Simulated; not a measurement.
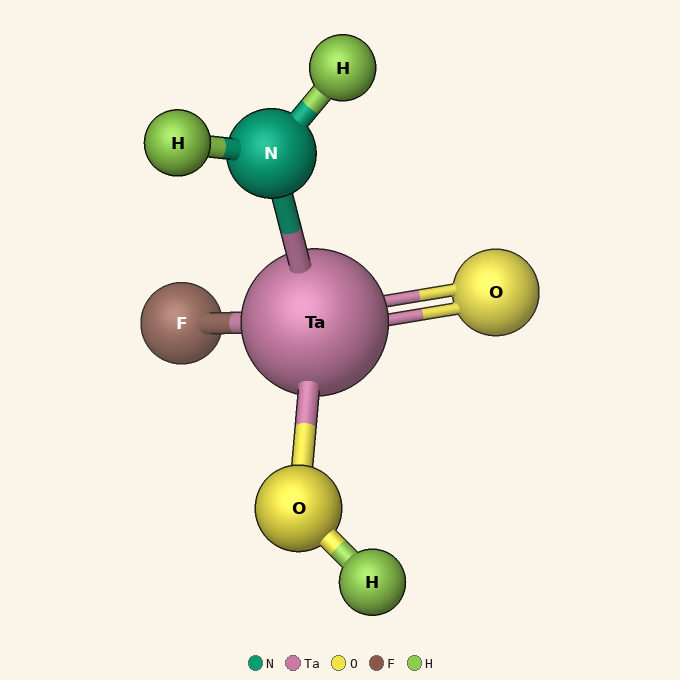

The structure as it stands in the input.

Input file:

```yaml
crystal:
  periodic: [false, false, false]
  atoms:
    - {symbol: N, position_ang: [-0.646597, 1.185426, 0.588464]}
    - {symbol: Ta, position_ang: [0.558913, -0.253308, -0.014140]}
    - {symbol: O, position_ang: [0.775164, -1.249907, 1.367387]}
    - {symbol: O, position_ang: [-0.240359, -1.229919, -1.440768]}
    - {symbol: F, position_ang: [2.220130, 0.446181, -0.587209]}
    - {symbol: H, position_ang: [-0.982264, 1.289784, 1.533825]}
    - {symbol: H, position_ang: [-1.050597, 1.891442, -0.010191]}
    - {symbol: H, position_ang: [-0.542292, -2.136698, -1.493267]}
basis:
  gaussian: {orbitals: def2-SVP}
hamiltonian: {xc: {name: revPBE}}
md: {timestep: 2 fs, n_steps: 30, ensemble: nvt_langevin, temperature: 700, initial_velocities: maxwell_boltzmann, friction: 0.01, seed: 376}
```

Command:

```sh
dft run in.yaml --threads 2 --pin off --events-out ev --progress --plain --max-ram 22528MiB --backend cpu
```

What the program printed (its end):

```
mean field -9899.92976593 eV, -363.8157084845 hartree, gradient 1.9e-5 eV, S^2 0.000000; 0 other end points of the search recorded, 0 dependent functions left out
the calculation of the forces begins
reference -9899.92984377 eV, -363.8157113450 hartree; 24, 24 occupied and 79, 79 virtual orbitals, 1084 factors
1084 factors; their error is unknown
mean field -9899.92976593 eV, -363.8157084845 hartree, gradient 1.9e-5 eV, S^2 0.000000; 1 other end points of the search recorded, 0 dependent functions left out
the calculation of the forces begins
reference -9899.92984377 eV, -363.8157113450 hartree; 24, 24 occupied and 79, 79 virtual orbitals, 1084 factors
md step    30: t =    60.00 fs  T =   476.2 K  F+E_penalty+E_count = -9899.92976593 eV  E_kin = 0.492417 eV  (33 SCF iters)
Total energy: -9899.92984377 eV, -363.8157113450 hartree
Atom 0 at    -0.737273     1.224781     0.323238 Å, force    -0.758746     1.669531    -1.563895 eV/Å
Atom 1 at     0.518752    -0.233399    -0.053731 Å, force     3.151753     0.786450     2.704999 eV/Å
Atom 2 at     0.356830    -1.054041     1.515735 Å, force     0.323109     0.306233    -1.496795 eV/Å
Atom 3 at     0.518594    -1.382978    -1.510321 Å, force    -1.583451    -2.399232    -1.790838 eV/Å
Atom 4 at     2.347161     0.344502    -0.600076 Å, force    -1.399670     0.015738     1.055944 eV/Å
Atom 5 at    -1.230730     1.260405     1.188822 Å, force    -0.547191    -0.249492     1.418750 eV/Å
Atom 6 at    -1.107150     2.061310    -0.178677 Å, force     0.461052    -0.630416    -0.187198 eV/Å
Atom 7 at     0.138905    -2.291406    -1.586355 Å, force     0.353143     0.501188    -0.140967 eV/Å
Dipole moment:    -0.744310     0.162009    -0.337397 e Å
```

Self-consistency was reached.

The calculation behind this (8 atoms in its input) took 42 s on 2 threads of AMD EPYC 7R13. The host was shared, and the program was a development build.
